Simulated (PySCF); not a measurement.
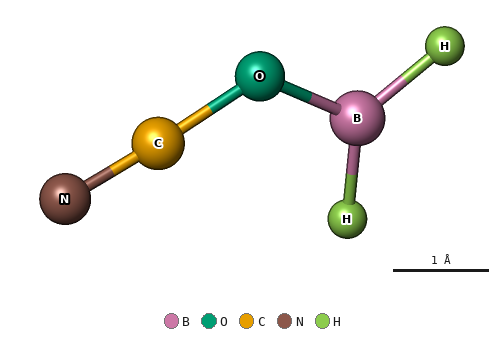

Fig. 1: The input geometry (ball-and-stick view, seen at a tilt).

## Frequency calculation of CH$_{2}$BNO

CH$_{2}$BNO, SMILES BOC#N, computed with SOGGA11-X/cc-pVDZ, RKS (PySCF 2.14.0).

The geometry was optimised with SOGGA11-X/cc-pVDZ symmetrised.

### Input file (job.py)
```python
# BOC#N
from pyscf import gto, dft, symm
from pyscf.hessian import thermo

mol = gto.M(
    atom='input.xyz',
    max_memory=1860,
    basis='cc-pvdz',
    verbose=3,
)

mf = dft.RKS(mol)
mf.xc = 'hyb_gga_x_sogga11_x,gga_c_sogga11_x'
mf = mf.density_fit(auxbasis='cc-pvtz-jkfit')
mf.kernel()

etot = mf.e_tot
print('E = %.10f Eh' % etot)
hess = mf.Hessian().kernel()
modes = thermo.harmonic_analysis(mol, hess)
thermo.dump_normal_mode(mol, modes)
symm.geom.TOLERANCE = 1e-3  # for the symmetry number
th = thermo.thermo(mf, modes['freq_au'], 800, 101325)
thermo.dump_thermo(mol, th)
```

### File input.xyz
```
6

B     -1.033535     1.325051    -0.373306
O     -0.120922     0.642297     0.425148
C      0.361233    -0.513897     0.081692
N      0.825601    -1.546687    -0.171721
H     -1.385741     0.833765    -1.407729
H     -1.386633     2.375495     0.076089
```

Run as:
```bash
OMP_NUM_THREADS=1 python job.py
```

### What the program printed
```
converged SCF energy = -194.057799515079
E = -194.0577995151 Eh
Mode                                 0                   1                   2
Irrep
Freq [cm^-1]                      157.2718            296.7476            546.9765
Reduced mass [au]                   3.8368              1.3891              4.8242
Force const [Dyne/A]                0.0559              0.0721              0.8504
Char temp [K]                     226.2791            426.9538            786.9775
Normal mode                   x     y     z       x     y     z       x     y     z
       0   B                 0.03 -0.12 -0.07   -0.03 -0.02  0.02   -0.01 -0.00  0.00
       1   O                 0.03  0.04  0.09    0.03  0.02 -0.02    0.08  0.05 -0.05
       2   C                 0.02  0.04  0.08    0.08  0.05 -0.05   -0.17 -0.10  0.11
       3   N                -0.09  0.04 -0.10   -0.07 -0.04  0.04    0.06  0.04 -0.04
       4   H                 0.17 -0.30 -0.03    0.38  0.23 -0.24    0.16  0.10 -0.10
       5   H                -0.10 -0.09 -0.25   -0.50 -0.30  0.31   -0.23 -0.14  0.15
Mode                                 3                   4                   5
Irrep
Freq [cm^-1]                      565.3817            927.0320           1042.2931
Reduced mass [au]                   6.6441              2.4641              1.9005
Force const [Dyne/A]                1.2513              1.2477              1.2165
Char temp [K]                     813.4584           1333.7926           1499.6277
Normal mode                   x     y     z       x     y     z       x     y     z
       0   B                -0.05  0.06 -0.02   -0.09  0.13 -0.01    0.05  0.04  0.12
       1   O                -0.04 -0.01 -0.07    0.01  0.05  0.07   -0.03 -0.06 -0.11
       2   C                 0.13 -0.02  0.19    0.03 -0.07 -0.02    0.01  0.02  0.03
       3   N                -0.03 -0.03 -0.07    0.05 -0.11 -0.02   -0.02  0.04  0.00
       4   H                -0.15  0.19 -0.05    0.10 -0.13  0.04    0.40 -0.42  0.23
       5   H                 0.05  0.04  0.11   -0.37  0.20 -0.39   -0.20  0.10 -0.23
Mode                                 6                   7                   8
Irrep
Freq [cm^-1]                     1064.8137           1235.1796           1309.2889
Reduced mass [au]                   1.3372              1.5126              3.7535
Force const [Dyne/A]                0.8933              1.3597              3.7910
Char temp [K]                    1532.0299           1777.1484           1883.7752
Normal mode                   x     y     z       x     y     z       x     y     z
       0   B                -0.12 -0.07  0.07   -0.01  0.00 -0.01   -0.12  0.10 -0.10
       1   O                 0.02  0.01 -0.01   -0.07  0.11 -0.00    0.09 -0.12  0.03
       2   C                 0.00  0.00 -0.00    0.01 -0.03 -0.01   -0.01  0.02  0.01
       3   N                -0.00 -0.00  0.00    0.03 -0.07 -0.02   -0.02  0.06  0.02
       4   H                 0.46  0.28 -0.29    0.31 -0.42  0.09    0.17 -0.30 -0.02
       5   H                 0.45  0.27 -0.28    0.35 -0.08  0.48    0.14  0.04  0.25
Mode                                 9                  10                  11
Irrep
Freq [cm^-1]                     2444.1589           2670.7255           2799.1192
Reduced mass [au]                  12.2862              1.0493              1.1421
Force const [Dyne/A]               43.2442              4.4096              5.2724
Char temp [K]                    3516.6005           3842.5794           4027.3094
Normal mode                   x     y     z       x     y     z       x     y     z
       0   B                 0.00 -0.00 -0.00   -0.04  0.03 -0.04    0.00 -0.08 -0.07
       1   O                 0.01 -0.03 -0.01    0.00  0.00  0.00    0.00 -0.00  0.00
       2   C                -0.09  0.21  0.05    0.00 -0.01 -0.00   -0.00  0.00  0.00
       3   N                 0.06 -0.14 -0.03   -0.00  0.01  0.00    0.00 -0.00 -0.00
       4   H                 0.00  0.02  0.02    0.22  0.31  0.64    0.17  0.24  0.51
       5   H                 0.01 -0.04 -0.02    0.18 -0.55 -0.24   -0.21  0.63  0.27
temperature 800.0000 [K]
pressure 101325.00 [Pa]
Rotational constants [GHz] 56.95975 5.40854 4.93951
Symmetry number 1
Zero-point energy (ZPE) 0.03431 [Eh]   90072.755 [J/mol]
                           tot       elec      trans        rot        vib
Entropy [J/mol/K]       357.614      0.000    179.205    108.009     70.400
Cv [J/mol/K]             91.655      0.000     12.472     12.472     66.712
Cp [J/mol/K]             99.970      0.000     20.786     12.472     66.712
Internal energy [J/mol]                      9977.352   9977.352 119932.901
Internal energy [Eh]   -194.00452  -194.05780
Enthalpy [J/mol]                            16628.920   9977.352 119932.901
Enthalpy [Eh]          -194.00199
Gibbs free energy [J/mol]                  -126734.783 -76430.204  63612.699
Gibbs free energy [Eh] -194.11095
```

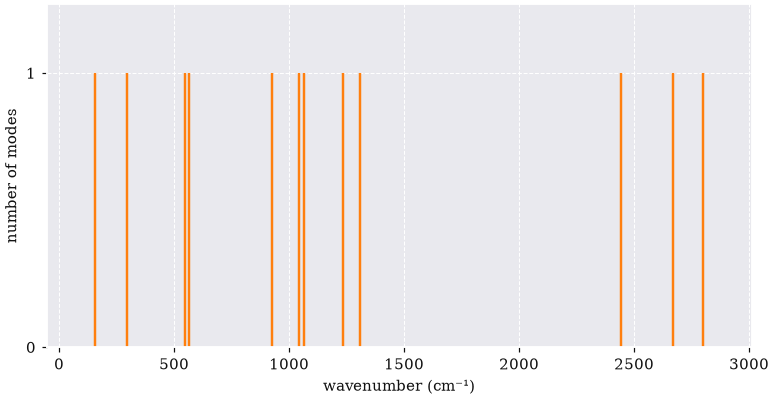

Fig. 2: Harmonic vibrational wavenumbers from the force constants; neighbouring modes closer than 12 cm⁻¹ are counted in one stick. 12 modes from 157 to 2799 cm⁻¹, none imaginary.

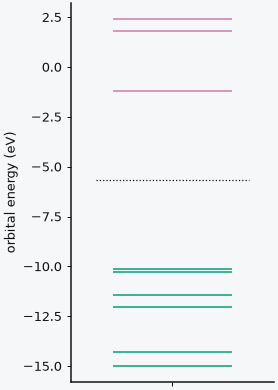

Fig. 3: Orbital energies near the frontier; the dotted line parts filled from empty levels, and levels within 0.02 eV of each other stand side by side. Highest filled −10.14 eV, lowest empty −1.23 eV, 8.91 eV apart.

### Key numbers

| quantity | value |
| --- | --- |
| outcome | converged |
| total energy | −194.057800 hartree |
| basis functions | 66 |
| HOMO | −10.14 eV |
| LUMO | −1.23 eV |
| zero-point energy | 0.034307 hartree |
| dipole moment | 3.31 D |
| wavenumbers, lowest and highest | 157 and 2799 cm⁻¹ |
| hardware | 1 thread of Intel Xeon (Sapphire Rapids), 16 GiB of memory available, shared host |
| wall time | 32 s |
| peak memory | 0.93 GiB |
